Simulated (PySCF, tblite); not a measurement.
# C₃H₃NO: protonation, NMR shifts, electronic excitations, part 4 of 4

tblite 0.8.0 and PySCF 2.14.0. Atoms count from 0.

### 23 Electronic excitations (C3H4NO+, c1cn[oH+]c1): TDDFT B3LYP/def2-SVPD

What the job is given:

```
{"job": {"kind": "uv", "xc": "B3LYP", "basis": "def2-SVPD", "nstates": 6, "ntriplets": 0}, "charge": 1, "multiplicity": 1}
C     -0.309078     0.115864    -0.872106
C      0.797036    -0.750089    -0.538541
N      0.850059    -1.107349     0.699166
O     -0.335361    -0.470146     1.231899
C     -0.988133     0.303809     0.267670
H     -0.543631     0.530872    -1.851417
H      1.579930    -1.126094    -1.203844
H     -1.877895     0.843796     0.592306
H     -0.360496    -0.346340     2.206592
```

Level: TDDFT B3LYP/def2-SVPD, vertical, gas phase, core orbitals frozen in the response.

Log:

```text
coarse grid: 7888 points
cycle   1  E = -246.0519196525  dE =  1.174e+00  |g| = 3.504e-01  |ddm| = 4.690e+00
cycle   2  E = -246.0130163672  dE =  3.890e-02  |g| = 5.291e-01  |ddm| = 1.319e+00
cycle   3  E = -246.0829005178  dE = -6.988e-02  |g| = 1.254e-01  |ddm| = 7.335e-01
cycle   4  E = -246.0861091157  dE = -3.209e-03  |g| = 3.664e-02  |ddm| = 1.870e-01
cycle   5  E = -246.0863567056  dE = -2.476e-04  |g| = 1.233e-02  |ddm| = 4.679e-02
cycle   6  E = -246.0863855803  dE = -2.887e-05  |g| = 3.213e-03  |ddm| = 1.562e-02
cycle   7  E = -246.0863876846  dE = -2.104e-06  |g| = 8.609e-04  |ddm| = 4.741e-03
final grid: 77312 points
cycle   8  E = -246.1324809313  dE = -2.532e-05  |g| = 3.879e-03  |ddm| = 5.845e-02
cycle   9  E = -246.1324783861  dE =  2.545e-06  |g| = 5.401e-03  |ddm| = 1.084e-02
cycle  10  E = -246.1324843400  dE = -5.954e-06  |g| = 1.148e-03  |ddm| = 5.482e-03
cycle  11  E = -246.1324846271  dE = -2.871e-07  |g| = 2.094e-04  |ddm| = 1.412e-03
cycle  12  E = -246.1324846351  dE = -7.971e-09  |g| = 1.148e-04  |ddm| = 3.938e-04
cycle  13  E = -246.1324846381  dE = -3.007e-09  |g| = 1.829e-05  |ddm| = 1.462e-04
cycle  14  E = -246.1324846381  dE = -5.690e-11  |g| = 8.259e-06  |ddm| = 3.609e-05
converged SCF energy = -246.1324846381

Static polarisability (au): isotropic 38.814, principal 25.113 43.197 48.134

Singlet excitations
state   eV       nm        f      main configurations
  1   6.2973    196.9   0.10272   H->L 0.90
  2   6.5990    187.9   0.00484   H-1->L 0.65, H-2->L 0.27
  3   6.7447    183.8   0.00571   H->L+1 0.87
  4   7.4015    167.5   0.03475   H-2->L 0.56, H-1->L 0.20, H->L+2 0.12
  5   7.8465    158.0   0.00074   H->L+3 0.47, H->L+2 0.33, H-1->L+1 0.09
  6   8.1565    152.0   0.01410   H-1->L+1 0.74, H->L+3 0.15
```

Wall time 9.4 s (1 thread of Arm Neoverse V2, shared host); peak memory 0.55 GiB.

The orbitals next to the gap, with their largest atomic shares:

```
orbital      eV                      atoms
 HOMO−3  -18.01  C1 31 %, C0 18 %, H6 17 %
 HOMO−2  -15.62  N2 40 %, C1 24 %, O3 18 %
 HOMO−1  -15.50  N2 52 %, C1 18 %, O3 14 %
   HOMO  -14.09  C4 33 %, C0 28 %, N2 21 %
   LUMO   -7.55  C4 26 %, N2 24 %, C1 20 %
 LUMO+1   -6.04  O3 32 %, H8 25 %, N2 20 %
 LUMO+2   -4.90  C0 22 %, C1 20 %, N2 18 %
```

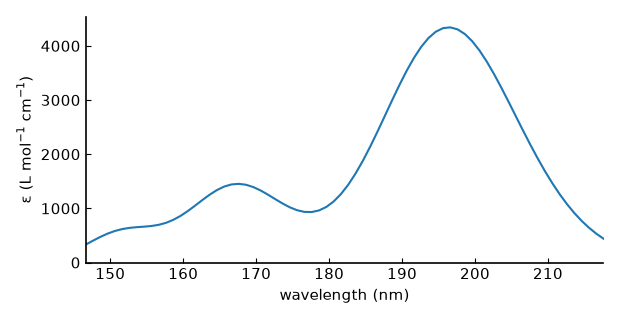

Absorption spectrum: each of the 6 states is a Gaussian band of 0.4 eV half-width at 1/e. Beyond the last state computed it falls off for lack of states.

Ground-state properties from the same run:

```
           property  computed
polarisability (Å³)      5.75
 HOMO–LUMO gap (eV)      6.53
      −ε(HOMO) (eV)     14.09
```

### 24 Spectra of the species

What the job is given:

```
{"job": {"kind": "pa", "geom": {"xc": "PBE0", "basis": "def2-SVP", "d3": "d3bj", "grid": 1}, "hess": 1, "level": {"xc": "wB97X", "basis": "def2-TZVP", "d3": "d3bj"}, "spectra": true}, "charge": 0, "multiplicity": 1}
C      0.002322     0.752460    -0.238375
C      1.085044    -0.113746     0.075280
N      0.669459    -1.302355     0.426337
O     -0.689042    -1.256854     0.355428
C     -1.081867    -0.045504    -0.036251
H      0.028843     1.789954    -0.558672
H      2.155252     0.091566     0.056123
H     -2.155664     0.104939    -0.127542
```

Log:

```text
nmr c1cnoc1 +0: GIAO PBE0/pcSseg-1 NMR shielding, non-relativistic, gas phase
uv c1cnoc1 +0: TDDFT B3LYP/def2-SVPD, vertical, gas phase, core orbitals frozen in the response
nmr c1c[nH+]oc1 +1: GIAO PBE0/pcSseg-1 NMR shielding, non-relativistic, gas phase
uv c1c[nH+]oc1 +1: TDDFT B3LYP/def2-SVPD, vertical, gas phase, core orbitals frozen in the response
nmr c1cn[oH+]c1 +1: GIAO PBE0/pcSseg-1 NMR shielding, non-relativistic, gas phase
uv c1cn[oH+]c1 +1: TDDFT B3LYP/def2-SVPD, vertical, gas phase, core orbitals frozen in the response
```

It took 42 s on 1 thread of Arm Neoverse V2, shared host; peak memory 0.55 GiB.

This step only lists the spectra that were run on the species above.

### 25 Single point (C3H3NO): TPSSh-D3(BJ)/ma-def2-SVP

Geometry: PBE0-D3(BJ)/def2-SVP.

What the job is given:

```
{"job": {"kind": "sp", "xc": "TPSSh", "basis": "ma-def2-SVP", "d3": "d3bj", "grid": 3}, "charge": 0, "multiplicity": 1}
C      0.002322     0.752460    -0.238375
C      1.085044    -0.113746     0.075280
N      0.669459    -1.302355     0.426337
O     -0.689042    -1.256854     0.355428
C     -1.081867    -0.045504    -0.036251
H      0.028843     1.789954    -0.558672
H      2.155252     0.091566     0.056123
H     -2.155664     0.104939    -0.127542
```

Log:

```text
coarse grid: 33256 points
cycle   1  E = -245.8542270808  dE =  8.311e-01  |g| = 3.587e-01  |ddm| = 3.583e+00
cycle   2  E = -245.8341649167  dE =  2.006e-02  |g| = 4.832e-01  |ddm| = 1.032e+00
cycle   3  E = -245.8789185484  dE = -4.475e-02  |g| = 1.250e-01  |ddm| = 4.654e-01
cycle   4  E = -245.8812327709  dE = -2.314e-03  |g| = 5.395e-02  |ddm| = 1.408e-01
cycle   5  E = -245.8819398198  dE = -7.070e-04  |g| = 1.171e-02  |ddm| = 7.339e-02
cycle   6  E = -245.8819714682  dE = -3.165e-05  |g| = 4.515e-03  |ddm| = 1.688e-02
cycle   7  E = -245.8819755107  dE = -4.042e-06  |g| = 1.662e-03  |ddm| = 5.531e-03
final grid: 99768 points
cycle   8  E = -245.8820145950  dE =  2.591e-06  |g| = 3.724e-03  |ddm| = 6.842e-03
cycle   9  E = -245.8819997544  dE =  1.484e-05  |g| = 8.777e-03  |ddm| = 1.333e-02
cycle  10  E = -245.8820177954  dE = -1.804e-05  |g| = 3.616e-04  |ddm| = 9.535e-03
cycle  11  E = -245.8820178283  dE = -3.293e-08  |g| = 6.501e-05  |ddm| = 4.378e-04
cycle  12  E = -245.8820178293  dE = -9.600e-10  |g| = 1.553e-05  |ddm| = 7.919e-05
converged SCF energy = -245.8820178293
```

Wall time 7 s (1 thread of Arm Neoverse V2, shared host); peak memory 0.52 GiB.

### 26 Single point (C₃H₄NO+, c1c[nH+]oc1): TPSSh-D3(BJ)/ma-def2-SVP

Geometry: PBE0-D3(BJ)/def2-SVP.

What the job is given:

```
{"job": {"kind": "sp", "xc": "TPSSh", "basis": "ma-def2-SVP", "d3": "d3bj", "grid": 3}, "charge": 1, "multiplicity": 1}
C      0.000335     0.751606    -0.327227
C      1.069914     0.001206     0.182328
N      0.564606    -1.102528     0.698359
O     -0.759888    -1.135062     0.565721
C     -1.106721    -0.012742    -0.055467
H      0.043387     1.718921    -0.823518
H      2.143610     0.196716     0.200979
H     -2.174831     0.109105    -0.238610
H      0.980480    -1.910937     1.163329
```

Log:

```text
coarse grid: 35728 points
cycle   1  E = -246.1717091474  dE =  1.241e+00  |g| = 4.618e-01  |ddm| = 3.794e+00
cycle   2  E = -246.0788802912  dE =  9.283e-02  |g| = 8.022e-01  |ddm| = 1.268e+00
cycle   3  E = -246.2177582834  dE = -1.389e-01  |g| = 1.058e-01  |ddm| = 7.614e-01
cycle   4  E = -246.2191667406  dE = -1.408e-03  |g| = 6.983e-02  |ddm| = 1.670e-01
cycle   5  E = -246.2204690676  dE = -1.302e-03  |g| = 1.172e-02  |ddm| = 8.287e-02
cycle   6  E = -246.2204886539  dE = -1.959e-05  |g| = 8.180e-03  |ddm| = 1.980e-02
cycle   7  E = -246.2205028095  dE = -1.416e-05  |g| = 1.458e-03  |ddm| = 7.686e-03
cycle   8  E = -246.2205032502  dE = -4.407e-07  |g| = 1.684e-04  |ddm| = 1.504e-03
final grid: 109576 points
cycle   9  E = -246.2205745979  dE = -1.576e-08  |g| = 9.112e-05  |ddm| = 2.351e-03
cycle  10  E = -246.2205745939  dE =  3.966e-09  |g| = 1.597e-04  |ddm| = 2.574e-04
cycle  11  E = -246.2205745996  dE = -5.609e-09  |g| = 2.926e-05  |ddm| = 1.568e-04
converged SCF energy = -246.2205745996
```

It took 6.8 s on 1 thread of Arm Neoverse V2, shared host; peak memory 0.52 GiB.

### 27 Single point (C3H4NO+, c1cn[oH+]c1): TPSSh-D3(BJ)/ma-def2-SVP

Geometry: PBE0-D3(BJ)/def2-SVP.

What the job is given:

```
{"job": {"kind": "sp", "xc": "TPSSh", "basis": "ma-def2-SVP", "d3": "d3bj", "grid": 3}, "charge": 1, "multiplicity": 1}
C     -0.309078     0.115864    -0.872106
C      0.797036    -0.750089    -0.538541
N      0.850059    -1.107349     0.699166
O     -0.335361    -0.470146     1.231899
C     -0.988133     0.303809     0.267670
H     -0.543631     0.530872    -1.851417
H      1.579930    -1.126094    -1.203844
H     -1.877895     0.843796     0.592306
H     -0.360496    -0.346340     2.206592
```

Log:

```text
coarse grid: 35728 points
cycle   1  E = -246.1129093181  dE =  1.118e+00  |g| = 3.569e-01  |ddm| = 3.675e+00
cycle   2  E = -246.0477168359  dE =  6.519e-02  |g| = 6.115e-01  |ddm| = 1.179e+00
cycle   3  E = -246.1439429449  dE = -9.623e-02  |g| = 1.334e-01  |ddm| = 7.610e-01
cycle   4  E = -246.1476139877  dE = -3.671e-03  |g| = 4.007e-02  |ddm| = 1.611e-01
cycle   5  E = -246.1479249462  dE = -3.110e-04  |g| = 1.399e-02  |ddm| = 4.554e-02
cycle   6  E = -246.1479629242  dE = -3.798e-05  |g| = 3.967e-03  |ddm| = 1.569e-02
cycle   7  E = -246.1479661103  dE = -3.186e-06  |g| = 1.068e-03  |ddm| = 4.347e-03
final grid: 109576 points
cycle   8  E = -246.1480034822  dE =  6.775e-07  |g| = 2.070e-03  |ddm| = 3.725e-03
cycle   9  E = -246.1479997112  dE =  3.771e-06  |g| = 4.578e-03  |ddm| = 6.427e-03
cycle  10  E = -246.1480043828  dE = -4.672e-06  |g| = 3.982e-04  |ddm| = 4.724e-03
cycle  11  E = -246.1480044254  dE = -4.255e-08  |g| = 3.806e-05  |ddm| = 5.045e-04
cycle  12  E = -246.1480044257  dE = -2.918e-10  |g| = 1.001e-05  |ddm| = 4.723e-05
converged SCF energy = -246.1480044257
```

Run time: 8.6 s. Hardware: 1 thread of Arm Neoverse V2, shared host; peak memory 0.52 GiB.

### 28 Protonation: TPSSh-D3(BJ)/ma-def2-SVP

This step combines the energies above: geometries from PBE0-D3(BJ)/def2-SVP, zero-point and thermal terms from PBE0-D3(BJ)/def2-SVP.

What the job is given:

```
{"job": {"kind": "pa", "geom": {"xc": "PBE0", "basis": "def2-SVP", "d3": "d3bj", "grid": 1}, "hess": 1, "level": {"xc": "TPSSh", "basis": "ma-def2-SVP", "d3": "d3bj", "grid": 3}}, "charge": 0, "multiplicity": 1}
C      0.002322     0.752460    -0.238375
C      1.085044    -0.113746     0.075280
N      0.669459    -1.302355     0.426337
O     -0.689042    -1.256854     0.355428
C     -1.081867    -0.045504    -0.036251
H      0.028843     1.789954    -0.558672
H      2.155252     0.091566     0.056123
H     -2.155664     0.104939    -0.127542
```

Output (the driver's rows laid out field by field):

```text
protonation site by site, TPSSh-D3(BJ)/ma-def2-SVP // PBE0-D3(BJ)/def2-SVP

row 1
  formula                 C3H4NO
  charge                  1
  multiplicity            1
  smiles                  c1c[nH+]oc1
  kept                    yes
  pieces                  1
  point_group             Cs
  atom                    2
  element                 N
  electronic              888.88
  enthalpy                859.73
  free_energy             828.01
  share_gas               1.0

row 2
  formula                 C3H4NO
  charge                  1
  multiplicity            1
  smiles                  c1cn[oH+]c1
  kept                    yes
  pieces                  1
  point_group             C1
  atom                    3
  element                 O
  electronic              698.35
  enthalpy                675.88
  free_energy             646.6
  share_gas               1.653e-32
```

It took 23 s on 1 thread of Arm Neoverse V2, shared host; peak memory 0.52 GiB.

Energy given off on adding a proton (kJ/mol, gas phase, 298 K for the thermal columns):

```
site      product  electronic  enthalpy  free energy
  N2  c1c[nH+]oc1       888.9     859.7        828.0
  O3  c1cn[oH+]c1       698.4     675.9        646.6
```

### 29 Results

This closing draws on all 4 parts.

| quantity | value |
| --- | --- |
| strongest single infrared mode (GFN2-xTB) | 989 cm⁻¹, 76 km/mol |
| zero-point energy (GFN2-xTB) | 35.5 kcal/mol |
| point group | Cs |
| rotational constants (main isotopes) | 9.92, 9.74, 4.91 GHz |
| surface potential, least and greatest | -1.66 V and 1.56 V |
| proton affinity (−ΔH), N2 (wB97X-D3(BJ)/def2-TZVP) | 860.6 kJ/mol |
| proton affinity (−ΔH), O3 (wB97X-D3(BJ)/def2-TZVP) | 682.2 kJ/mol |
| ¹³C shifts against TMS (PBE0/pcSseg-1) | 162.5, 152.6, 107.9 ppm |
| ¹H shifts against TMS (PBE0/pcSseg-1) | 8.43, 8.17, 6.41 ppm |
| ¹⁵N shifts against NH3 (PBE0/pcSseg-1) | 422.8 ppm |
| ¹⁷O shifts against H2O (PBE0/pcSseg-1) | 414.2 ppm |
| lowest singlet (B3LYP/def2-SVPD) | 6.37 eV (195 nm), f = 0.005 |
| brightest single state of those computed | state 2, 6.56 eV, f = 0.108 |
| proton affinity (−ΔH), N2 (TPSSh-D3(BJ)/ma-def2-SVP) | 859.7 kJ/mol |
| proton affinity (−ΔH), O3 (TPSSh-D3(BJ)/ma-def2-SVP) | 675.9 kJ/mol |

**Reading.** All 18 modes are real, so the xTB geometry is a minimum. The strongest single mode, at 989 cm⁻¹, is spread over several atoms, N2, O3, H6, H7 among them. GFN2-xTB is a fitted tight-binding method: band positions and strengths are rough. Its intensities can rank the bands wrongly. Relaxing lowered the energy by 0.030 eV in 6 steps; the close pair that moved most is C1–H6, from 1.071 to 1.090 Å (PBE0/def2-SVP). At wB97X-D3(BJ)/def2-TZVP the proton affinity (−ΔH) runs from 682.2 kJ/mol (O3) to 860.6 kJ/mol (N2). At PBE0/pcSseg-1: The largest span, 466 ppm, is at N2, where the paramagnetic term is -476 ppm. NICS(1)zz of -30 ppm above the planar ring from C0 marks a diatropic (aromatic) ring current. The lowest singlet, at 6.37 eV, is HOMO−1→LUMO 0.99 and is weak; of the 6 states computed, the strongest absorption comes from state 2 at 6.56 eV. At TPSSh-D3(BJ)/ma-def2-SVP the proton affinity (−ΔH) runs from 675.9 kJ/mol (O3) to 859.7 kJ/mol (N2).
